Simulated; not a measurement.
BNH4O2 and related structures: several calculations on one system

**1. Relaxation**

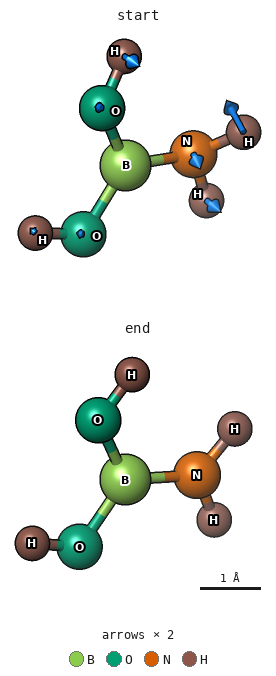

The structure of BNH4O2 before (top) and after (bottom) a relaxation, at one scale. The blue arrows give the displacements, 2 times their true length.

Style: ball-and-stick. Shown at a tilt.

It is one of the separated products of a reaction.

Method: RKS PBE0-D4/def2-TZVP. Settings: force threshold 0.005 eV/Å; at most 200 steps.

Summarise the run.

The atom that moves furthest after the best rigid fit is an H atom (0.42 Å). By element the largest moves are H 0.42 Å, N 0.19 Å, O 0.09 Å, B 0.03 Å. Among the contacts that change: B–N 1.451 → 1.411 Å, B–O 1.363 → 1.379 Å, H–N 1.010 → 1.002 Å, H–O 0.962 → 0.957 Å. Among the angles between lasting bonds that change: B–N–H 116.9° → 124.8°, B–N–H 115.6° → 120.9°, H–N–H 110.4° → 114.3°. After 8 geometry steps the energy has fallen by 2.43 kcal/mol. The largest force component goes from 0.97 to 0.00089 eV/Å. Cost: 14 s on 4 threads of Arm Neoverse V1, on a shared host.

**2. Relaxation**

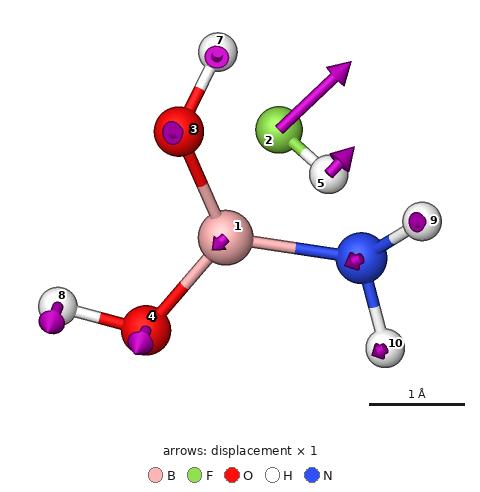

This is a relaxation of BNH5O2F (started from a transition state, displaced along its imaginary mode). The starting structure is drawn; purple arrows show the displacements, at their true length. The two geometries are superimposed by the best rigid fit.

A ball-and-stick model, seen at a tilt.

All numbers below come from RKS PBE0-D4/def2-TZVP.

The input:
```yaml
crystal:
  periodic: [false, false, false]
  atoms:
    - {symbol: B, position_ang: [-0.419380, 0.326304, 0.034824]}
    - {symbol: F, position_ang: [1.028166, -0.934990, -1.188460]}
    - {symbol: O, position_ang: [0.053596, 1.521614, -0.459291]}
    - {symbol: O, position_ang: [-1.644773, -0.134632, -0.322760]}
    - {symbol: H, position_ang: [0.940672, -0.941636, -0.339327]}
    - {symbol: N, position_ang: [0.342687, -0.509318, 0.966982]}
    - {symbol: H, position_ang: [0.981041, 1.548721, -0.699762]}
    - {symbol: H, position_ang: [-2.041392, 0.361460, -1.044912]}
    - {symbol: H, position_ang: [0.961033, -0.027123, 1.605450]}
    - {symbol: H, position_ang: [-0.201550, -1.210401, 1.447256]}
basis:
  gaussian: {orbitals: def2-TZVP}
hamiltonian: {xc: pbe0, dispersion: d4}
relax: {f_tol: 0.005, max_steps: 200}
```

Run as
```bash
dft run in.yaml --threads 4 --pin off --events-out ev --progress --plain --max-ram 9574MiB
```

**Atoms of which element are displaced furthest, and by how much?**

Fluorine: up to 1.06 Å, against 0.60 Å for hydrogen.

**What happened in the run?**

The largest move after the best rigid fit is that of F2, 1.06 Å. By element the largest moves are F 1.06 Å, H 0.60 Å, O 0.51 Å, N 0.23 Å, B 0.20 Å. Among the contacts that change: H5–N6 1.500 → 1.708 Å, F2–H5 0.854 → 0.957 Å, B1–N6 1.466 → 1.451 Å, B1–O3 1.377 → 1.363 Å. Among the angles between lasting bonds that change: B1–O3–H7 116.5° → 113.6°. Among other motions, groups turn about B1–O3 by about 25°. Over 19 accepted moves (21 points after the start) the energy falls by 20.4 kcal/mol. Largest force component: 8.6 eV/Å at the start, 0.0045 eV/Å at the end. The line search rejected the trial steps at points 6, 9 of the run, counted from 0.

**3. Reaction**

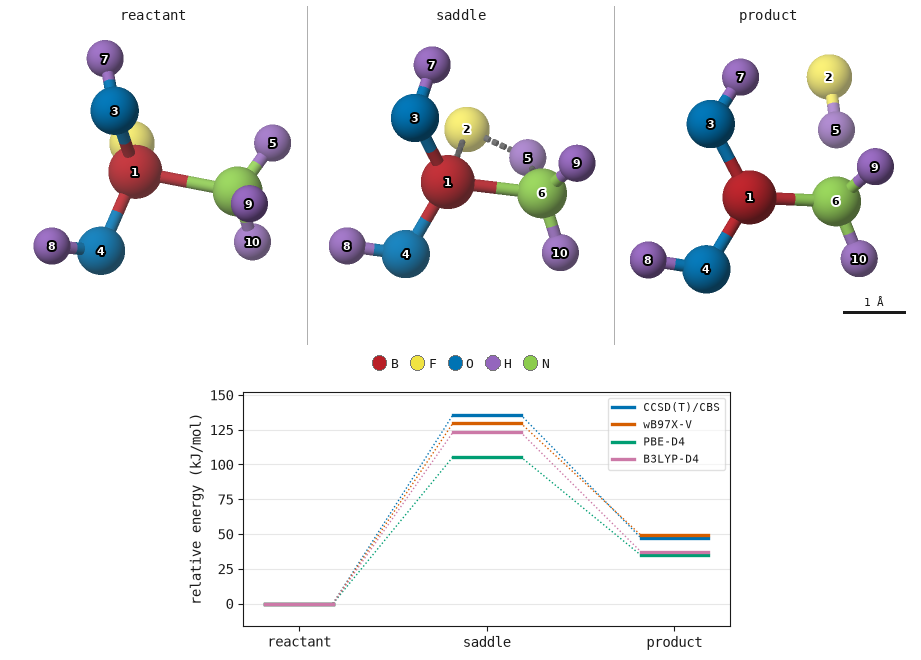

A reaction step of BNH5O2F, with its energy diagram. Style: ball-and-stick. Shown face on. Dashed sticks mark bonds that form or break.

Stationary points at PBE0-D4/def2-TZVP, single-point energies with CCSD(T)/CBS, wB97X-V, PBE-D4, B3LYP-D4 (def2-TZVPP where no basis is named). The energies are electronic, without zero-point or thermal terms, and both ends are the minima reached downhill from the saddle, with any fragments still in contact. CCSD(T)/CBS stands for a frozen-core estimate: MP2 correlation extrapolated from def2-TZVPP and def2-QZVPP, CCSD(T) minus MP2 from the smaller set.

> What happens, and what does it cost?

Counted by bonded pieces, the reactant holds BH₅NO₂F and the product holds BH₄NO₂ + HF. From the reactant over the saddle to the product, a bond forms: F2–H5 (2.57 → 1.22 → 0.96 Å). Bonds break: B1–F2 (1.40 → 1.93 → 3.10 Å), H5–N6 (1.01 → 1.21 → 1.71 Å). The saddle has one imaginary mode, 919i cm⁻¹. With CCSD(T)/CBS the barrier is 135.8 kJ/mol from the reactant and 88.4 kJ/mol from the product, and the product lies 47.4 kJ/mol above the reactant.

| level | barrier from the reactant (kJ/mol) | barrier from the product (kJ/mol) | the product less the reactant (kJ/mol) |
| --- | --- | --- | --- |
| CCSD(T)/CBS | 135.8 | 88.4 | 47.4 |
| wB97X-V | 129.9 | 80.5 | 49.4 |
| PBE-D4 | 105.6 | 70.6 | 35.0 |
| B3LYP-D4 | 123.3 | 85.8 | 37.4 |

Against CCSD(T)/CBS, wB97X-V comes closest on the barrier from the reactant (−6.0 kJ/mol) and PBE-D4 misses most (−30.2 kJ/mol).
